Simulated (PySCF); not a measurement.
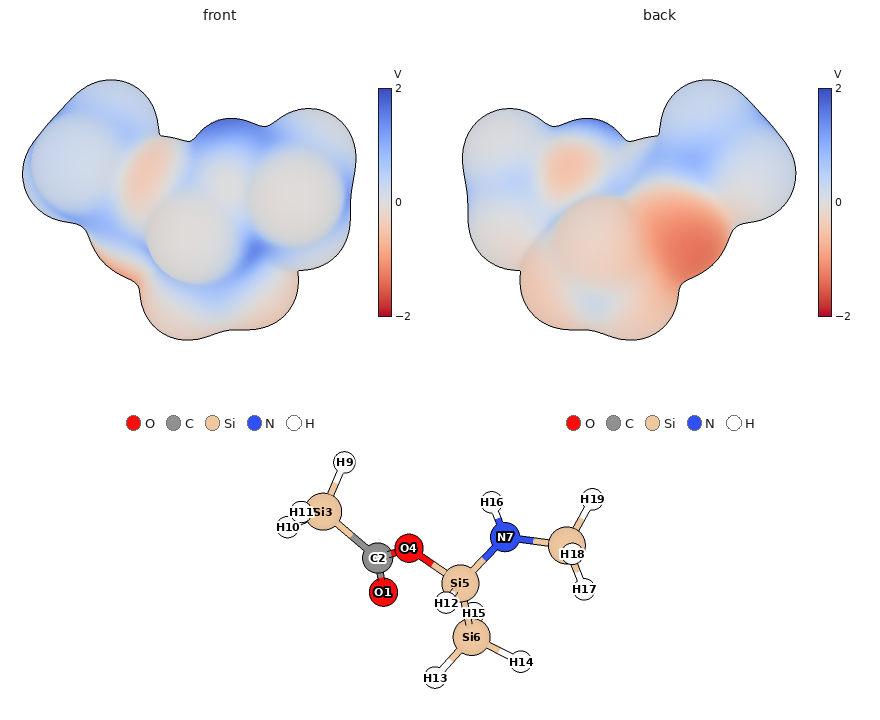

Figure. CH$_{11}$NO$_{2}$Si$_{4}$. The electrostatic potential painted on the density surface at 0.001 e/bohr³, seen from the front and from behind; red is negative and blue positive. The bare structure is drawn below in the same view.

Geometry: GFN2-xTB.

Computed with PySCF 2.14.0, PBE0/pcSseg-1, SCF density, gas phase, non-relativistic.

```xyz
19

O     2.0207   -1.1165   -0.4347
C     2.0182    0.0459   -0.0925
Si    3.5599    1.0492    0.4388
O     0.9263    0.7749   -0.0382
Si   -0.5957    0.1743   -0.4775
Si   -0.4352   -2.0987   -0.7431
N    -1.5362    0.6972    0.8751
Si   -3.2510    0.5488    1.0500
H     3.3725    1.4049    1.8457
H     4.7474    0.2252    0.2423
H     3.5850    2.2583   -0.3823
H    -0.8355    1.0533   -1.6366
H     0.2733   -2.4603   -1.9701
H    -1.8009   -2.6441   -0.9079
H     0.1253   -2.8189    0.4021
H    -1.1047    1.4005    1.4551
H    -3.5878   -0.7902    0.5798
H    -3.9706    1.5515    0.2545
H    -3.5206    0.7539    2.4737
```

> Where is the surface potential most negative and most positive?

The most negative region (about −1.3 V) lies over O1, the most positive (about +1.5 V) over H16. O1 is a likely acceptor of a hydrogen bond.

> What dipole moment does the calculation give?

Its dipole moment is 2.59 D.

Timing: the PBE0/pcSseg-1 NMR shielding run behind this (19 atoms in its input) took 52 s of wall time on one thread of Arm Neoverse V2, with a peak memory of 1 GiB. The host was shared with other jobs, which can slow a run.
